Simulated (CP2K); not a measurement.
# GaNH3 (SMILES [NH2][GaH]): UBLYP-D3(BJ)/DZVP-MOLOPT-SR-GTH (core potential)

Aim: the vertical ionisation energy of GaNH3 at UBLYP-D3(BJ)/DZVP-MOLOPT-SR-GTH (core potential), from 2 runs. 

The calculation is run with CP2K 2026.2.

1 further run of the same task is left out (set aside as unsound or not needed). Runs told in other sessions of the task aren't counted.

## (1) The structure to begin with

The species is GaNH3 (5 atoms), meant as a doublet with charge 0. SMILES: `[NH2][GaH]`. The shape is that of a PBE0-D4/def2-TZVP optimisation. This is one conformer, not always the lowest.

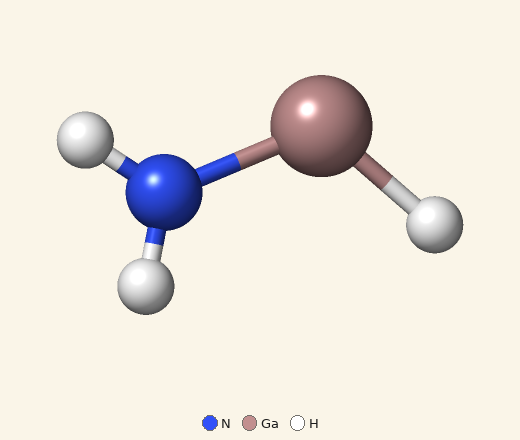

The structure, seen from a chosen angle (nitrogen blue, gallium pink, hydrogen white).

## (2) A single-point energy at UBLYP-D3(BJ)/DZVP-MOLOPT-SR-GTH (core potential)

qs.inp

```
&GLOBAL
  PROJECT qs
  RUN_TYPE ENERGY
  PRINT_LEVEL MEDIUM
&END GLOBAL

&FORCE_EVAL
  METHOD Quickstep
  &DFT
    BASIS_SET_FILE_NAME BASIS_MOLOPT
    POTENTIAL_FILE_NAME GTH_POTENTIALS
    CHARGE 0
    MULTIPLICITY 2
    LSD T
    # Quickstep
    &QS
      METHOD GPW
      EPS_DEFAULT 1.0E-10
    &END QS
    # real-space grids
    &MGRID
      CUTOFF 400
      REL_CUTOFF 50
      NGRIDS 4
    &END MGRID
    # cluster boundary conditions
    &POISSON
      PERIODIC NONE
      POISSON_SOLVER MULTIPOLE
    &END POISSON
    &SCF
      SCF_GUESS ATOMIC
      EPS_SCF 1.0E-05
      MAX_SCF 40
      &OT ON
        MINIMIZER DIIS
        PRECONDITIONER FULL_ALL
      &END OT
      &OUTER_SCF
        EPS_SCF 1.0E-05
        MAX_SCF 2
      &END OUTER_SCF
    &END SCF
    # exchange and correlation
    &XC
      &XC_FUNCTIONAL BLYP
      &END XC_FUNCTIONAL
      &VDW_POTENTIAL
        POTENTIAL_TYPE PAIR_POTENTIAL
        &PAIR_POTENTIAL
          TYPE DFTD3(BJ)
          PARAMETER_FILE_NAME dftd3.dat
          REFERENCE_FUNCTIONAL BLYP
          R_CUTOFF 15
        &END PAIR_POTENTIAL
      &END VDW_POTENTIAL
    &END XC
    # extra output
    &PRINT
      &MOMENTS
        PERIODIC F
        REFERENCE COM
        MAX_MOMENT 1
      &END MOMENTS
      &MO_CUBES
        NLUMO 2
        NHOMO -1
        WRITE_CUBE F
      &END MO_CUBES
      &HIRSHFELD OFF
      &END HIRSHFELD
    &END PRINT
  &END DFT
  &SUBSYS
    &CELL
      ABC [angstrom] 8.8 10.7 8.2
      PERIODIC NONE
    &END CELL
    &COORD
      SCALED T
      N    0.48338068   0.41137383   0.51356707
      Ga   0.60013068   0.54846729   0.55653049
      H    0.39986932   0.40975701   0.42944512
      H    0.49436932   0.32863551   0.57055488
      H    0.56521023   0.67136449   0.45322561
    &END COORD
    &KIND N
      BASIS_SET DZVP-MOLOPT-SR-GTH-q5
      POTENTIAL GTH-BLYP-q5
    &END KIND
    &KIND Ga
      BASIS_SET DZVP-MOLOPT-SR-GTH-q13
      POTENTIAL GTH-BLYP-q13
    &END KIND
    &KIND H
      BASIS_SET DZVP-MOLOPT-SR-GTH-q1
      POTENTIAL GTH-BLYP-q1
    &END KIND
  &END SUBSYS
&END FORCE_EVAL
```

Command:

```console
$ OMP_NUM_THREADS=1 cp2k.psmp qs.inp > qs.out
```

Output:

```text
CP2K| version string:                                       CP2K version 2026.2
 CP2K| Input file name                                                    qs.inp

 GLOBAL| Basis set file name                                        BASIS_MOLOPT
 GLOBAL| Potential file name                                      GTH_POTENTIALS
 GLOBAL| Coordinate file name                                      __STD_INPUT__
 GLOBAL| Method name                                                        CP2K
 GLOBAL| Project name                                                         qs
 GLOBAL| Run type                                                         ENERGY
 GLOBAL| FFT library                                                       FFTW3
 GLOBAL| Diagonalization library                                       ScaLAPACK
 GLOBAL| Global print level                                               MEDIUM
 GLOBAL| Total number of message passing processes                             1
 GLOBAL| Number of threads for this process                                    1
 GLOBAL| CPU model name                                                  UNKNOWN

 CELL| Volume [angstrom^3]:                                           772.112000
 CELL| Vector a [angstrom]:       8.800     0.000     0.000   |a| =     8.800000
 CELL| Vector b [angstrom]:       0.000    10.700     0.000   |b| =    10.700000
 CELL| Vector c [angstrom]:       0.000     0.000     8.200   |c| =     8.200000
 CELL| Angle (b,c), alpha [degree]:                                    90.000000
 CELL| Angle (a,c), beta  [degree]:                                    90.000000
 CELL| Angle (a,b), gamma [degree]:                                    90.000000
 CELL| Numerically orthorhombic:                                             YES
 CELL| Periodicity                                                          NONE

 GENERATE|  Preliminary Number of Bonds generated:                             0
 GENERATE|  Achieved consistency in connectivity generation.

 PW_GRID| Information for grid number                                          1
 PW_GRID| Cutoff [a.u.]                                                     27.8
 PW_GRID| spherical cutoff:                                                   NO
 PW_GRID|   Bounds   1              0      49                Points:          50
 PW_GRID|   Bounds   2              0      49                Points:          50
 PW_GRID|   Bounds   3              0      49                Points:          50
 PW_GRID| Volume element (a.u.^3)  0.4168E-01     Volume (a.u.^3)      5210.4701
 PW_GRID| Grid span                                                    HALFSPACE

 DFT| Spin unrestricted (spin-polarized) Kohn-Sham calculation               UKS
 DFT| Multiplicity                                                             2
 DFT| Number of spin states                                                    2
 DFT| Charge                                                                   0
 DFT| Self-interaction correction (SIC)                                       NO
 DFT| Cutoffs: density                                              1.000000E-10
 DFT|          gradient                                             1.000000E-10
 DFT|          tau                                                  1.000000E-10
 DFT|          cutoff_smoothing_range                               0.000000E+00
 DFT| XC density smoothing                                                  NONE
 DFT| XC derivatives                                                          PW

 FUNCTIONAL| BECKE88:
 FUNCTIONAL| LYP:

 vdW POTENTIAL|                                                   Pair Potential
 vdW POTENTIAL|          DFT-D3 (Version 3.1)
 vdW POTENTIAL|          Potential Form: S. Grimme et al, JCP 132: 154104 (2010)
 vdW POTENTIAL|          BJ Damping: S. Grimme et al, JCC 32: 1456 (2011)
 vdW POTENTIAL|          Cutoff Radius [Bohr]:                             28.35
 vdW POTENTIAL|          s6 Scaling Factor:                               1.0000
 vdW POTENTIAL|          a1 Damping Factor:                               0.4298
 vdW POTENTIAL|          s8 Scaling Factor:                               2.6996
 vdW POTENTIAL|          a2 Damping Factor:                               4.2359
 vdW POTENTIAL|          Cutoff for CN calculation:                   0.1000E-05

 QS| Method:                                                                 GPW
 QS| Density plane wave grid type                        NON-SPHERICAL FULLSPACE
 QS| Number of grid levels:                                                    4
 QS| Density cutoff [a.u.]:                                                200.0
 QS| Multi grid cutoff [a.u.]: 1) grid level                               200.0
 QS|                           2) grid level                                66.7
 QS|                           3) grid level                                22.2
 QS|                           4) grid level                                 7.4
 QS| Grid level progression factor:                                          3.0
 QS| Relative density cutoff [a.u.]:                                        25.0
 QS| Interaction thresholds: eps_pgf_orb:                                1.0E-05
 QS|                         eps_filter_matrix:                          0.0E+00
 QS|                         eps_core_charge:                            1.0E-12
 QS|                         eps_rho_gspace:                             1.0E-10
 QS|                         eps_rho_rspace:                             1.0E-10
 QS|                         eps_gvg_rspace:                             1.0E-05
[... 167 lines left out ...]
  Step     Update method      Time    Convergence         Total energy    Change
[... 1 line left out ...]
  Decoupling Energy:                                               0.0059334309
[... 1 line left out ...]
  Decoupling Energy:                                               0.0011209749
[... 1 line left out ...]
  Decoupling Energy:                                               0.0002103986
[... 1 line left out ...]
  Decoupling Energy:                                               0.0001976105
[... 1 line left out ...]
  Decoupling Energy:                                               0.0001437261
[... 1 line left out ...]
  Decoupling Energy:                                               0.0001450518
[... 1 line left out ...]
  Decoupling Energy:                                               0.0001674077
[... 1 line left out ...]
  Decoupling Energy:                                               0.0001617503
[... 1 line left out ...]
  Decoupling Energy:                                               0.0001365035
[... 1 line left out ...]
  Decoupling Energy:                                               0.0001441541
[... 1 line left out ...]
  Decoupling Energy:                                               0.0001149543
[... 1 line left out ...]
  Decoupling Energy:                                               0.0001185830
[... 1 line left out ...]
  Decoupling Energy:                                               0.0001081193
[... 1 line left out ...]
  Decoupling Energy:                                               0.0001038924
[... 1 line left out ...]
  Decoupling Energy:                                               0.0001075370
[... 1 line left out ...]
  Decoupling Energy:                                               0.0001046628
[... 1 line left out ...]
  Decoupling Energy:                                               0.0001096316
[... 1 line left out ...]
  Decoupling Energy:                                               0.0001076393
[... 1 line left out ...]
  Decoupling Energy:                                               0.0001084659
[... 1 line left out ...]
  Decoupling Energy:                                               0.0001085698
[... 1 line left out ...]
  Decoupling Energy:                                               0.0001087549
[... 1 line left out ...]
  Decoupling Energy:                                               0.0001088466
[... 1 line left out ...]
  Decoupling Energy:                                               0.0001088835
[... 1 line left out ...]
  Decoupling Energy:                                               0.0001087686
[... 1 line left out ...]
  Decoupling Energy:                                               0.0001087806
    25 OT DIIS     0.15E+00    1.3     0.00002589       -86.0582842138 -7.65E-07
  Decoupling Energy:                                               0.0001088399
    26 OT DIIS     0.15E+00    1.3     0.00001562       -86.0582847820 -5.68E-07
  Decoupling Energy:                                               0.0001088673
    27 OT DIIS     0.15E+00    1.4     0.00001124       -86.0582849279 -1.46E-07
  Decoupling Energy:                                               0.0001088496
    28 OT DIIS     0.15E+00    1.4     0.00000647       -86.0582850020 -7.41E-08

  *** SCF run converged in    28 steps ***

  Electronic density on regular grids:        -20.9999999991        0.0000000009
  Core density on regular grids:               20.9999999986       -0.0000000014
  Total charge density on r-space grids:       -0.0000000005
  Total charge density g-space grids:          -0.0000000005

  Overlap energy of the core charge distribution:               0.00000028315531
  Self energy of the core charge distribution:               -126.45674424232419
  Core Hamiltonian energy:                                     38.22134210375964
  Hartree energy:                                              15.89261515697777
  Exchange-correlation energy:                                -13.71056517947039
  Dispersion energy:                                           -0.00493312410318

  Total energy:                                               -86.05828500200505

  outer SCF iter =    1 RMS gradient =   0.65E-05 energy =        -86.0582850020
  outer SCF loop converged in   1 iterations or   28 steps

  Integrated spin density:                                          1.0000000000
  Integrated absolute spin density:                                 1.0457873782
  Ideal and single determinant S**2 :                    0.750000       0.752012

 !-----------------------------------------------------------------------------!
                     Mulliken Population Analysis

 #  Atom  Element  Kind  Atomic population (alpha,beta) Net charge  Spin moment
       1     N        1         2.635624     2.602878    -0.238503     0.032746
       2     Ga       2         6.912540     6.127195    -0.039736     0.785345
       3     H        3         0.462027     0.444607     0.093366     0.017420
       4     H        3         0.450307     0.454691     0.095002    -0.004384
       5     H        3         0.539501     0.370628     0.089871     0.168872
 # Total charge and spin       11.000000    10.000000     0.000000     1.000000

 !-----------------------------------------------------------------------------!

 ELECTRIC/MAGNETIC MOMENTS
  Reference Point [Bohr]              9.60058995     10.58713105      8.47741792
  Charges
    Electronic=    -21.00000000    Core=    21.00000000    Total=     0.00000000
  Dipoles are based on the traditional operator.
  Dipole moment [Debye]
    X= -0.5357952E+00 Y= -0.7366765E+00 Z= -0.1894552E+00  Total=      0.9304097

  Eigenvalues of the occupied subspace spin            1
 ---------------------------------------------
      -0.75602949     -0.68359115     -0.68001384     -0.67785573
      -0.67446856     -0.66745922     -0.42596372     -0.40752248
      -0.29576453     -0.21746213     -0.16085897
 Fermi Energy [eV] :   -4.377195

  Eigenvalues of the occupied subspace spin            2
 ---------------------------------------------
      -0.75332838     -0.68089190     -0.67840020     -0.67508058
      -0.66617481     -0.66228269     -0.42378704     -0.39612179
      -0.27947653     -0.21596792
 Fermi Energy [eV] :   -5.876786

  Using OT eigensolver for additional unoccupied orbitals spin            1
  Lowest Eigenvalues of the unoccupied subspace spin            1
 -----------------------------------------------------
 OT| Eigensolver reached convergence in 143 iterations
      -0.05364876      0.02460910

  Using OT eigensolver for additional unoccupied orbitals spin            2
  Lowest Eigenvalues of the unoccupied subspace spin            2
 -----------------------------------------------------
 OT| Eigensolver reached convergence in 131 iterations
      -0.12705110     -0.04919632

 HOMO - LUMO gap [eV] :    2.917338
 HOMO - LUMO gap [eV] :    2.419550

 ENERGY| Total FORCE_EVAL ( QS ) energy [hartree]            -86.058285002005050

 MEMORY| Estimated peak process memory [MiB]                                 852

 -------------------------------------------------------------------------------
 ----                             MULTIGRID INFO                            ----
 -------------------------------------------------------------------------------
 count for grid        1:          15988          cutoff [a.u.]          200.00
 count for grid        2:           6101          cutoff [a.u.]           66.67
 count for grid        3:           4491          cutoff [a.u.]           22.22
 count for grid        4:           1015          cutoff [a.u.]            7.41
 total gridlevel count  :          27595

 -------------------------------------------------------------------------------
 -                                                                             -
 -                                T I M I N G                                  -
 -                                                                             -
 -------------------------------------------------------------------------------
 SUBROUTINE                       CALLS  ASD         SELF TIME        TOTAL TIME
                                MAXIMUM       AVERAGE  MAXIMUM  AVERAGE  MAXIMUM
 CP2K                                 1  1.0    0.079    0.079   39.500   39.500
 qs_energies                          1  2.0    0.000    0.000   39.101   39.101
 scf_env_do_scf                       1  3.0    0.000    0.000   37.963   37.963
 scf_env_do_scf_inner_loop           28  4.0    0.002    0.002   36.817   36.817
 qs_ks_update_qs_env                 29  5.0    0.000    0.000   31.534   31.534
 rebuild_ks_matrix                   28  6.0    0.000    0.000   31.532   31.532
 qs_ks_build_kohn_sham_matrix        28  7.0    0.004    0.004   31.532   31.532
 qs_vxc_create                       28  8.0    0.001    0.001   24.745   24.745
 xc_vxc_pw_create                    28  9.0    0.477    0.477   24.744   24.744
 fft_wrap_pw1pw2                    935 10.4    0.016    0.016   23.883   23.883
 fft_wrap_pw1pw2_200                593 11.9    0.176    0.176   23.060   23.060
 xc_pw_derive                       336 11.0    0.004    0.004   14.987   14.987
 fft3d_s                            936 12.4   13.438   13.438   13.447   13.447
 xc_rho_set_and_dset_create          28 10.0    1.366    1.366   12.710   12.710
 xc_pw_divergence                    56 10.0    0.002    0.002   11.188   11.188
 -------------------------------------------------------------------------------

 -------------------------------------------------------------------------------
```

Wall time 40 s (1 thread of Arm Neoverse V2, shared host); peak memory 0.83 GiB.

(Continued in part 2 of 2.)
